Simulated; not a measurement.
## Run report: CH9NOSi, geometry relaxation (part 2 of 3)

Continued. System: CH9NOSi. Method: RKS PBE0-D4/def2-TZVP. The geometry is a transition state displaced along its imaginary mode. The reaction was set up to form Si1–O7 and C2–H6 and to break Si1–C2 and H6–O7 (atoms counted from 1 in the order of the input); sticks are drawn by distance alone.

Geometry of the input (Å):
```
Si -0.3253  0.4477  0.4507
C  -0.0303  -1.5646  0.4221
H  -1.8035  0.6806  0.4376
H  0.0934  0.4404  1.8529
N  0.6966  1.7832  -0.0479
H  -0.3074  -0.7683  -1.0528
O  -0.4852  -0.0433  -1.5264
H  -0.7446  -1.8167  1.2010
H  -0.1723  -2.3713  -0.3444
H  0.9880  -1.7044  0.7890
H  1.1627  2.2921  0.6906
H  0.6228  2.3563  -0.8763
H  0.3051  0.2685  -1.9960
```

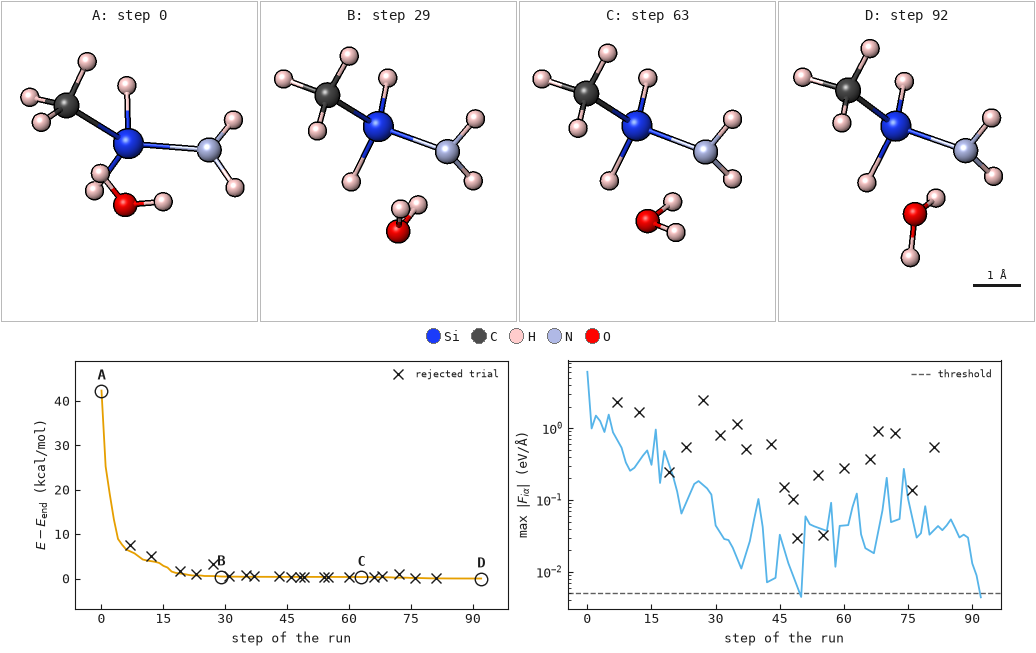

*Frames of the relaxation (ball-and-stick view, seen at a tilt) above the curves, on which the letters mark them (the first geometry is step 0 here and step 1 in the log).*

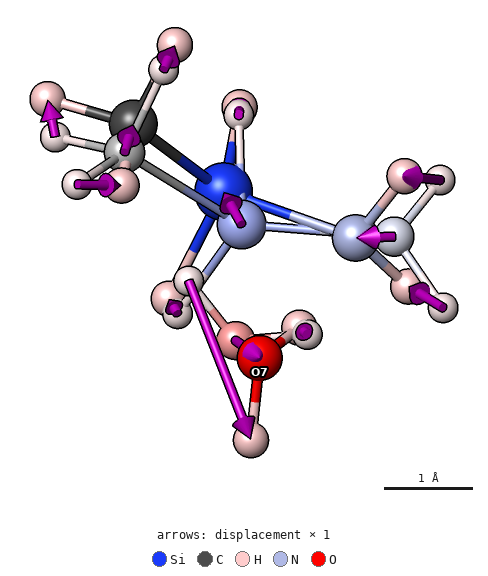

*Start (faint) and end (solid) with the displacements as pink arrows, at true length (ball-and-stick view, seen at a tilt). The two geometries are laid on each other by the best rigid fit.*

H6 moves most after the best rigid fit: 2.10 Å. By element the largest moves are H 2.10 Å, O 1.13 Å, Si 0.60 Å, C 0.50 Å, N 0.49 Å. Among the contacts that change: Si1–C2 2.034 → 1.858 Å, H6–O7 0.884 → 0.959 Å, Si1–H4 1.463 → 1.494 Å, C2–H9 1.122 → 1.092 Å. Among the angles that change: Si1–C2–H9 134.6° → 110.0°, C2–Si1–N5 131.7° → 108.6°, C2–Si1–H4 88.1° → 109.9°. Over 92 geometry steps the energy falls by 42.3 kcal/mol. Largest force component: 6.1 eV/Å at the start, 0.0044 eV/Å at the end. The line search rejected the trial steps at points 7, 12, 19, 23, 27, 31, 35, 37 and more (counted from 0) and went back. (Atoms are counted from 1 in the order of the input.)

```
mean field -12593.16962484 eV, -462.7904477560 hartree, gradient 1.7e-5 eV, S^2 0.000000; 1 other end points of the search recorded, 0 dependent functions left out
the calculation of the forces begins
reference -12593.16965829 eV, -462.7904489852 hartree; 22, 22 occupied and 162, 162 virtual orbitals, 1150 factors
Total energy: -12593.34927974 eV, -462.7970499518 hartree
Atom 0 at    -0.412823     0.422196     1.030618 Å, force     0.002193    -0.000541    -0.000600 eV/Å
Atom 1 at     0.023963    -1.378537     0.898570 Å, force     0.000330    -0.000233     0.000206 eV/Å
Atom 2 at    -1.828772     0.689857     0.661722 Å, force    -0.000683    -0.000013    -0.000103 eV/Å
Atom 3 at    -0.222426     0.890309     2.436914 Å, force     0.000003    -0.000098    -0.000589 eV/Å
Atom 4 at     0.546112     1.315009    -0.125027 Å, force    -0.002058     0.001951     0.001175 eV/Å
Atom 5 at    -0.628485    -0.077990    -3.002735 Å, force     0.000458    -0.001791    -0.001033 eV/Å
Atom 6 at     0.087409    -0.406581    -2.456151 Å, force    -0.001351     0.004414     0.001623 eV/Å
Atom 7 at    -0.604968    -1.976502     1.562615 Å, force     0.000212     0.000212    -0.000221 eV/Å
Atom 8 at    -0.113762    -1.721933    -0.129355 Å, force     0.000019     0.000262     0.000511 eV/Å
Atom 9 at     1.065275    -1.550865     1.183962 Å, force    -0.000634     0.000225    -0.000293 eV/Å
Atom 10 at     1.550531     1.230893    -0.041313 Å, force    -0.000533    -0.000567     0.000663 eV/Å
Atom 11 at     0.313049     2.290763    -0.247592 Å, force     0.001408    -0.001106    -0.000668 eV/Å
Atom 12 at     0.224897     0.273481    -1.772227 Å, force     0.000637    -0.002712    -0.000671 eV/Å
Dipole moment:    -0.000060     0.419938     0.204255 e Å
```

### Trajectory as extended XYZ (Å, eV, eV/Å), 36 of the 93 frames kept, from step=1 to step=93
```
13
Properties=species:S:1:pos:R:3:forces:R:3 step=1 energy=-12591.51334
Si   -0.3253    0.4477    0.4507   -0.0337  -0.1147   0.3972
C    -0.0303   -1.5646    0.4221    0.2092  -0.0002   0.3705
H    -1.8035    0.6806    0.4376    0.2060  -0.0316   0.0322
H     0.0934    0.4404    1.8529    0.0922   0.2505   0.7592
N     0.6966    1.7832   -0.0479   -0.0415  -0.3832   0.0920
H    -0.3074   -0.7683   -1.0528    1.4349  -5.6941   2.0306
O    -0.4852   -0.0433   -1.5264   -1.3141   6.1015  -4.6688
H    -0.7446   -1.8167    1.2010    0.0575  -0.1758   0.4170
H    -0.1723   -2.3713   -0.3444   -0.0410   0.8896   0.1011
H     0.9880   -1.7044    0.7890   -0.0358  -0.0836   0.2740
H     1.1627    2.2921    0.6906   -0.0861  -0.1703  -0.0964
H     0.6228    2.3563   -0.8763   -0.1762  -0.2242   0.0799
H     0.3051    0.2685   -1.9960   -0.2712  -0.3640   0.2114
13
Properties=species:S:1:pos:R:3:forces:R:3 step=4 energy=-12592.77159
Si   -0.3252    0.4004    0.6318    0.0429   0.1021   0.6884
C     0.0167   -1.4639    0.5704    0.0851  -0.0882  -0.0402
H    -1.7847    0.6359    0.4675    0.0672   0.0221  -0.0902
H    -0.0418    0.5927    2.1016   -0.0966   0.0245  -0.0581
N     0.7572    1.5981    0.0022    0.0477  -0.0722  -0.0973
H    -0.3984   -0.8717   -1.5465   -0.1464   1.2545  -0.5594
O    -0.5390    0.0733   -1.8069    0.1036  -1.1350  -0.0415
H    -0.6494   -1.8803    1.3342    0.0338   0.0261   0.0600
H    -0.1570   -2.0818   -0.3204   -0.0173   0.1303  -0.0209
H     1.0401   -1.6716    0.8940    0.0101   0.0476   0.0203
H     1.2068    2.1786    0.6921   -0.0035  -0.0295   0.0047
H     0.5750    2.1273   -0.8360   -0.0843  -0.1132   0.0787
H     0.2997    0.3630   -2.1838   -0.0423  -0.1693   0.0554
13
Properties=species:S:1:pos:R:3:forces:R:3 step=6 energy=-12593.01967
Si   -0.3183    0.4031    0.8317   -0.0467   0.1350   0.0877
C     0.0460   -1.4284    0.6533    0.0201  -0.1162   0.1220
H    -1.7529    0.6506    0.5145    0.0686  -0.0129  -0.0148
H    -0.1086    0.6627    2.2880   -0.0198  -0.0167   0.0005
N     0.7620    1.5110    0.0495    0.0039   0.0120   0.0121
H    -0.5394   -0.8117   -1.8095   -0.1963   0.4363  -0.2505
O    -0.5559    0.0799   -2.1941    1.5449  -0.2363   0.0567
H    -0.5788   -1.9242    1.4067    0.0462  -0.0108  -0.0188
H    -0.1652   -1.9341   -0.2916   -0.0207   0.1152  -0.0404
H     1.0875   -1.6415    0.9099   -0.0011   0.0406  -0.0018
H     1.2479    2.1391    0.6736    0.0125  -0.0505  -0.0861
H     0.4634    2.0081   -0.7764   -0.0734  -0.0945   0.0892
H     0.4125    0.2855   -2.2555   -1.3383  -0.2012   0.0441
13
Properties=species:S:1:pos:R:3:forces:R:3 step=9 energy=-12593.10353
Si   -0.3217    0.3964    0.9221   -0.0344   0.1112  -0.0657
C     0.0497   -1.4232    0.7326    0.0696  -0.1734   0.2063
H    -1.7533    0.6263    0.5811    0.0338   0.0279   0.0168
H    -0.1015    0.6872    2.3701   -0.0314  -0.0036  -0.0115
N     0.7176    1.4693    0.0431    0.0504   0.1189   0.0577
H    -0.6134   -0.7513   -2.0506   -0.0404   0.1737  -0.0961
O    -0.4778    0.1409   -2.3888    0.5352  -0.1327   0.0281
H    -0.5535   -1.9458    1.4839    0.0258  -0.0204   0.0059
H    -0.1720   -1.8988   -0.2220   -0.0366   0.1280  -0.1475
H     1.0986   -1.6253    0.9665    0.0087   0.0125  -0.0059
H     1.3180    2.0569    0.6067   -0.0723  -0.0632  -0.1397
H     0.3259    1.9983   -0.7244    0.0093  -0.1271   0.1163
H     0.4836    0.2692   -2.3203   -0.5177  -0.0518   0.0353
13
Properties=species:S:1:pos:R:3:forces:R:3 step=12 energy=-12593.17310
Si   -0.3183    0.4055    0.9799    0.0000  -0.0529   0.0794
C     0.0546   -1.4138    0.7645   -0.0080  -0.0027  -0.0094
H    -1.7518    0.6444    0.6595    0.0141   0.0143   0.0098
H    -0.0705    0.7203    2.4171   -0.0159   0.0368  -0.0059
N     0.6822    1.4403    0.0133    0.0058   0.0436  -0.0266
H    -0.6716   -0.7528   -2.3189    0.0739   0.2063  -0.0674
O    -0.3778    0.1550   -2.4540    0.1910  -0.1874   0.0750
H    -0.5546   -1.9961    1.4637    0.0241   0.0099  -0.0274
H    -0.1644   -1.7702   -0.2443   -0.0053  -0.0007   0.0050
H     1.1055   -1.6262    0.9756    0.0045   0.0068   0.0076
H     1.3536    2.0216    0.4922   -0.0125  -0.0453  -0.0330
H     0.2162    1.9704   -0.7086    0.0090  -0.0126   0.0169
H     0.4969    0.2018   -2.0400   -0.2808  -0.0161  -0.0240
13
Properties=species:S:1:pos:R:3:forces:R:3 step=14 energy=-12593.18618
Si   -0.3214    0.4012    1.0081    0.0202  -0.0484   0.0217
C     0.0510   -1.4172    0.7896   -0.0087  -0.0047   0.0228
H    -1.7576    0.6406    0.7009    0.0068   0.0141   0.0105
H    -0.0544    0.7385    2.4367   -0.0124   0.0194  -0.0123
N     0.6589    1.4168   -0.0017   -0.0071   0.0247   0.0003
H    -0.6564   -0.7205   -2.3853    0.0726   0.1934  -0.0688
O    -0.3283    0.1728   -2.5368    0.3303  -0.1840   0.2180
H    -0.5484   -2.0042    1.4930    0.0247   0.0051  -0.0233
H    -0.1796   -1.7694   -0.2185   -0.0021   0.0121   0.0038
H     1.1055   -1.6271    0.9874   -0.0094   0.0054   0.0011
H     1.3636    1.9819    0.4483   -0.0122  -0.0390  -0.0474
H     0.1715    1.9594   -0.7000    0.0125   0.0070   0.0178
H     0.4955    0.2272   -2.0215   -0.4152  -0.0051  -0.1442
13
Properties=species:S:1:pos:R:3:forces:R:3 step=17 energy=-12593.24220
Si   -0.3396    0.4002    1.0393   -0.0317  -0.0237   0.0790
C     0.0376   -1.4157    0.8317    0.0196   0.0128  -0.0273
H    -1.7822    0.6600    0.7820    0.0539   0.0179  -0.0039
H    -0.0131    0.7827    2.4482   -0.0412  -0.0178  -0.0527
N     0.5738    1.3687   -0.0859    0.0981   0.3483  -0.0240
H    -0.3911   -0.7925   -2.6368    0.2608   0.9575   0.1432
O    -0.2486    0.1743   -2.6185   -0.0397  -0.7337   0.0859
H    -0.5358   -2.0086    1.5498    0.0234   0.0083   0.0083
H    -0.2147   -1.7663   -0.1722   -0.0119   0.0375   0.0225
H     1.0998   -1.6131    1.0002   -0.0113  -0.0130   0.0135
H     1.4783    1.7132    0.2384   -0.4345  -0.1136  -0.2708
H     0.0578    2.1142   -0.5549    0.3101  -0.2532   0.2775
H     0.2779    0.3830   -1.8211   -0.1955  -0.2273  -0.2512
13
Properties=species:S:1:pos:R:3:forces:R:3 step=19 energy=-12593.29433
Si   -0.3471    0.4039    1.0748   -0.4818  -0.0017  -0.1087
C     0.0396   -1.4013    0.8640    0.1856  -0.0564   0.0247
H    -1.7796    0.6292    0.7607   -0.0683   0.0796   0.0871
H    -0.1083    0.8317    2.4874    0.0955  -0.0382  -0.0574
N     0.5011    1.3392   -0.1226    0.1997   0.1531   0.0807
H    -0.1040   -0.7892   -2.6747    0.0228   0.0388   0.0014
O    -0.2694    0.1555   -2.6854   -0.0418  -0.0655  -0.0850
H    -0.4667   -2.0025    1.6238    0.0374   0.0424   0.0232
H    -0.2822   -1.7618   -0.1158   -0.0015   0.0785   0.0002
H     1.1150   -1.5732    0.9545    0.0213  -0.1076   0.0226
H     1.5060    1.4109   -0.0215   -0.0468   0.0152  -0.0611
H     0.1272    2.2646   -0.3064    0.0576  -0.1576   0.0271
H     0.0685    0.4931   -1.8388    0.0203   0.0196   0.0452
13
Properties=species:S:1:pos:R:3:forces:R:3 step=22 energy=-12593.31352
Si   -0.3826    0.4083    1.0642   -0.0455  -0.0165   0.0621
C     0.0398   -1.3927    0.8500   -0.0085  -0.0191  -0.0345
H    -1.8213    0.6728    0.8057    0.0114   0.0069  -0.0002
H    -0.0846    0.8087    2.4723    0.0017  -0.0063  -0.0035
N     0.4953    1.3444   -0.1121    0.0121   0.0141  -0.0413
H    -0.0038   -0.8026   -2.6537   -0.0249   0.1312  -0.0342
O    -0.3107    0.1082   -2.6770    0.0545  -0.1265   0.0602
H    -0.4619   -2.0002    1.6077    0.0129   0.0149  -0.0008
H    -0.2731   -1.7499   -0.1340   -0.0041   0.0176   0.0127
H     1.1159   -1.5575    0.9487    0.0073  -0.0102   0.0139
H     1.5027    1.3701   -0.0306   -0.0201   0.0105  -0.0073
H     0.1545    2.2806   -0.2834    0.0241  -0.0034  -0.0003
H     0.0298    0.5100   -1.8577   -0.0209  -0.0134  -0.0269
13
Properties=species:S:1:pos:R:3:forces:R:3 step=25 energy=-12593.32006
Si   -0.3879    0.4095    1.0922    0.1130   0.0943   0.0192
C     0.0292   -1.3883    0.8639   -0.1185  -0.0432  -0.0783
H    -1.8306    0.6965    0.8783    0.0320  -0.0294  -0.0193
H    -0.0423    0.8243    2.4854   -0.0119  -0.0144   0.0049
N     0.4737    1.3262   -0.1168   -0.0120   0.0797  -0.0762
H     0.1901   -0.7149   -2.7760    0.0721  -0.1200  -0.0733
O    -0.3741    0.0470   -2.6494   -0.0001   0.1121   0.1222
H    -0.4777   -1.9985    1.6148   -0.0204  -0.0264  -0.0162
H    -0.2957   -1.7122   -0.1304    0.0351  -0.0211   0.0891
H     1.1017   -1.5729    0.9608    0.0232   0.0385  -0.0124
H     1.4850    1.3296   -0.0717   -0.0902   0.0184   0.0240
H     0.1465    2.2677   -0.2956    0.0550  -0.0752   0.0394
H    -0.0179    0.4863   -1.8554   -0.0773  -0.0133  -0.0231
13
Properties=species:S:1:pos:R:3:forces:R:3 step=27 energy=-12593.32482
Si   -0.3776    0.4163    1.0945    0.0328   0.0269   0.0263
C     0.0174   -1.3856    0.8546   -0.0426  -0.0190  -0.0588
H    -1.8200    0.7069    0.8960   -0.0047  -0.0041  -0.0085
H    -0.0159    0.8222    2.4862    0.0029  -0.0045  -0.0034
N     0.4655    1.3342   -0.1264    0.0086   0.0336  -0.0270
H     0.2436   -0.6987   -2.7832    0.1606  -0.1835  -0.0730
O    -0.3778    0.0073   -2.6215   -0.1363   0.1665   0.0936
H    -0.4932   -2.0007    1.5993   -0.0037   0.0021  -0.0009
H    -0.3066   -1.7024   -0.1404    0.0058  -0.0109   0.0333
H     1.0899   -1.5745    0.9467    0.0152   0.0100   0.0067
H     1.4763    1.3360   -0.0909   -0.0353   0.0108   0.0122
H     0.1424    2.2789   -0.2886    0.0189  -0.0331   0.0179
H    -0.0440    0.4602   -1.8262   -0.0222   0.0051  -0.0183
13
Properties=species:S:1:pos:R:3:forces:R:3 step=30 energy=-12593.32962
Si   -0.3735    0.4210    1.0900   -0.0177  -0.0350   0.0032
C     0.0048   -1.3834    0.8371    0.0159  -0.0064   0.0104
H    -1.8152    0.7220    0.8979    0.0039   0.0046   0.0092
H     0.0018    0.8098    2.4832   -0.0026   0.0068  -0.0071
N     0.4651    1.3503   -0.1269    0.0014  -0.0030  -0.0073
H     0.3119   -0.6519   -2.8316    0.1190  -0.1046  -0.0745
O    -0.4037   -0.0822   -2.5543   -0.0869   0.0975   0.0877
H    -0.5047   -1.9950    1.5861    0.0081   0.0117   0.0017
H    -0.3230   -1.7026   -0.1544   -0.0047   0.0148  -0.0131
H     1.0784   -1.5741    0.9274   -0.0167  -0.0041   0.0020
H     1.4740    1.3709   -0.0749    0.0220  -0.0038   0.0037
H     0.1313    2.2919   -0.2779   -0.0109   0.0180  -0.0036
H    -0.0472    0.4234   -1.8017   -0.0308   0.0034  -0.0124
13
Properties=species:S:1:pos:R:3:forces:R:3 step=33 energy=-12593.33120
Si   -0.3718    0.4242    1.0971    0.0102   0.0189  -0.0003
C    -0.0003   -1.3781    0.8315    0.0045  -0.0080  -0.0069
H    -1.8135    0.7329    0.9194   -0.0064  -0.0017   0.0060
H     0.0157    0.8118    2.4870   -0.0025  -0.0002   0.0034
N     0.4574    1.3593   -0.1235   -0.0050  -0.0226  -0.0193
H     0.3539   -0.6194   -2.8722   -0.0232   0.0237   0.0083
O    -0.4068   -0.1480   -2.5263    0.0286  -0.0162   0.0065
H    -0.5165   -1.9929    1.5731    0.0022   0.0045  -0.0077
H    -0.3259   -1.6797   -0.1667   -0.0014  -0.0046   0.0072
H     1.0713   -1.5766    0.9242   -0.0062  -0.0003   0.0007
H     1.4680    1.3644   -0.0911   -0.0107   0.0122   0.0107
H     0.1311    2.3068   -0.2572    0.0126  -0.0100  -0.0045
H    -0.0627    0.3956   -1.7954   -0.0027   0.0043  -0.0041
13
Properties=species:S:1:pos:R:3:forces:R:3 step=35 energy=-12593.33209
Si   -0.3699    0.4245    1.0961    0.0029   0.0049  -0.0072
C    -0.0047   -1.3791    0.8318    0.0024  -0.0011   0.0028
H    -1.8122    0.7359    0.9259   -0.0001   0.0004   0.0008
H     0.0250    0.8147    2.4834    0.0009   0.0040  -0.0029
N     0.4569    1.3560   -0.1317   -0.0020  -0.0125   0.0217
H     0.3670   -0.5792   -2.9038   -0.0063   0.0081  -0.0013
O    -0.4055   -0.1794   -2.5002    0.0034  -0.0087  -0.0051
H    -0.5228   -1.9911    1.5741   -0.0013   0.0013  -0.0017
H    -0.3313   -1.6797   -0.1663    0.0008  -0.0031   0.0002
H     1.0661   -1.5812    0.9247   -0.0017  -0.0006  -0.0019
H     1.4669    1.3732   -0.0828   -0.0101   0.0035  -0.0055
H     0.1249    2.3014   -0.2660    0.0052  -0.0002  -0.0059
H    -0.0604    0.3842   -1.7851    0.0060   0.0040   0.0059
13
Properties=species:S:1:pos:R:3:forces:R:3 step=38 energy=-12593.32885 accepted=F
Si   -0.3711    0.4249    1.1004   -0.0057  -0.0234   0.0291
C    -0.0082   -1.3815    0.8497   -0.0082   0.0087  -0.0061
H    -1.8133    0.7376    0.9292    0.0009   0.0002  -0.0011
H     0.0260    0.8297    2.4828   -0.0041  -0.0032   0.0048
N     0.4557    1.3463   -0.1322    0.0108   0.0233  -0.0455
H     0.3712   -0.4646   -3.0131   -0.5103   0.1447   0.3468
O    -0.4005   -0.2361   -2.4695    0.5186  -0.1444  -0.3548
H    -0.5347   -1.9885    1.5904    0.0077   0.0056   0.0022
H    -0.3266   -1.6860   -0.1500    0.0042   0.0011  -0.0015
H     1.0615   -1.5852    0.9505   -0.0052  -0.0021   0.0058
H     1.4656    1.3591   -0.0900    0.0125  -0.0116   0.0076
H     0.1295    2.2924   -0.2742   -0.0119  -0.0004   0.0039
H    -0.0549    0.3521   -1.7740   -0.0093   0.0015   0.0089
13
Properties=species:S:1:pos:R:3:forces:R:3 step=40 energy=-12593.33277
Si   -0.3702    0.4248    1.1002   -0.0061   0.0008  -0.0110
C    -0.0082   -1.3803    0.8431    0.0061  -0.0002   0.0066
H    -1.8122    0.7383    0.9310   -0.0031  -0.0002   0.0012
H     0.0271    0.8243    2.4841    0.0038   0.0014  -0.0034
N     0.4541    1.3480   -0.1354    0.0075  -0.0064   0.0126
H     0.3689   -0.4970   -2.9795   -0.0502   0.0185   0.0272
O    -0.3991   -0.2160   -2.4769    0.0540  -0.0203  -0.0289
H    -0.5311   -1.9885    1.5850   -0.0057  -0.0027   0.0006
H    -0.3285   -1.6834   -0.1564   -0.0013   0.0010   0.0015
H     1.0615   -1.5845    0.9424    0.0030   0.0006  -0.0006
H     1.4642    1.3628   -0.0900    0.0000   0.0028  -0.0005
H     0.1244    2.2931   -0.2764   -0.0006   0.0009   0.0001
H    -0.0509    0.3586   -1.7713   -0.0072   0.0039  -0.0053
```

A run of the PBE0-D4/def2-TZVP calculation behind this (13 atoms in its input) took 3.9 min of wall time on 4 threads of Arm Neoverse V1. The command was `dft run in.yaml --threads 4 --pin off --events-out ev --progress --plain --max-ram 9574MiB`. The host was shared, and the program was a development build.
